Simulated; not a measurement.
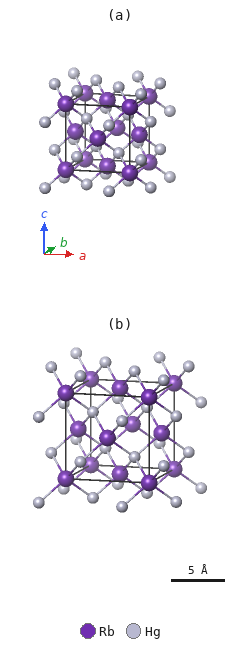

The structure of solid RbHg (a generated structure, set up in F-43m) (coarse preliminary run) before (top) and after (bottom) a relaxation, at one scale.

The picture is a ball-and-stick view of the conventional cell (4 times the calculation's cell), seen slightly off an axis. Lengths and directions refer to the drawn axes.

These are results of DFT PBE, scalar-relativistic, plane waves, PAW, not measurements.

Input file:
```yaml
crystal:
  lattice:
    - [0.0, 3.17582069, 3.17582069]
    - [3.17582069, 0.0, 3.17582069]
    - [3.17582069, 3.17582069, 0.0]
  atoms:
    - { symbol: Rb, position: [0.0, 0.0, 0.0] }
    - { symbol: Hg, position: [0.25, 0.25, 0.25] }
basis:
  ecutwfc: 420
kpoints:
  mp_grid: { grid: [6, 6, 6] }
hamiltonian:
  xc: pbe
scf:
  occupations: { method: gaussian, width: 0.1 }
  lower_state_search: "off"
output:
  forces: true
  stress: true
  eigenvalues: true
relax:
  adjacent_minimum: "off"
  f_tol: 0.04
  max_steps: 70
  cell: { stress_tol: 0.4 }
```

Run as
```bash
dft run input.yaml --threads 1 --pin off --max-ram 2560MiB --backend cpu --events-out ev --progress --plain --runs-dir out
```

What changed between the two?

Answer. No atom moves by more than 0.005 Å relative to the cell. Cell: a = b = c 6.352 → 8.266 Å (+30.1 %). Volume +120.4 %. Near-neighbour distances that change, for instance: Rb1–Hg2 2.750 → 3.579 Å. The space group stays F-43m (No. 216). The energy falls by 1255 meV per atom in 7 accepted moves (9 points after the start). All forces vanish by symmetry, so only the cell relaxes. Pressure: 21.55 GPa at the start and 0.13 GPa at the end. At 2 points the geometry stayed and the basis and grid were re-selected for the new cell (energy shift of 80.6 meV per atom at most each time).

The PBE cell relaxation behind this (2 atoms in its input) took 57 s on one thread of Arm Neoverse N1, with a peak memory of 0.39 GiB. The host was shared, so the time is rough. The program was a development build.
